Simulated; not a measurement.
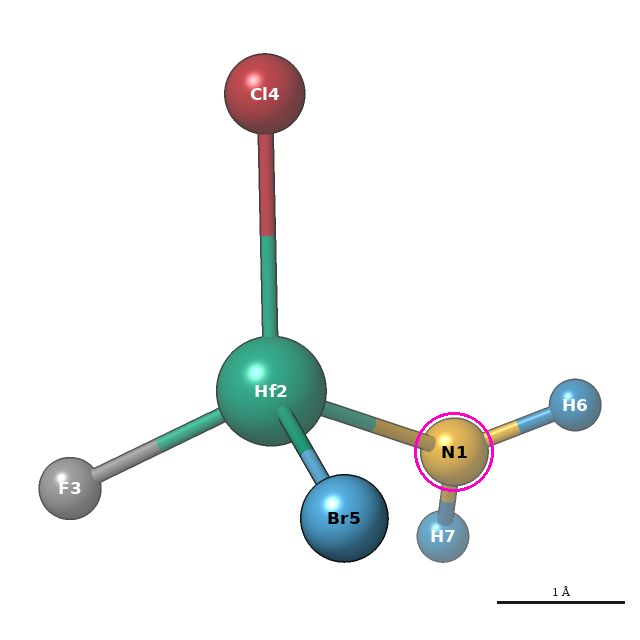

Orthographic view. Distant atoms are faded towards the background colour. Charge 0, singlet. The computed structure is the end point of a PBE-D4/def2-SVP optimisation. No frequency run is at hand to confirm it as a minimum.

Name the neighbours of the circled atom.

Answer. The circled atom is N1; it is bonded to Hf2, H6, H7.

Which atom is farthest from the viewer?

Answer. H7, 1.7 Å behind the mean position.

Of N1 and Hf2, which is nearer the viewer?

Answer. Hf2; the bond to N1 points away from the viewer, so it looks shorter than its 2.01 Å.

Which atom is nearest the viewer?

Answer. Br5, 2.7 Å in front of the mean position.

A run of the calculation behind this (7 atoms in its input) took 45 s of wall time on 4 threads of Arm Neoverse V1. The host was shared with other jobs. The program was a development build.
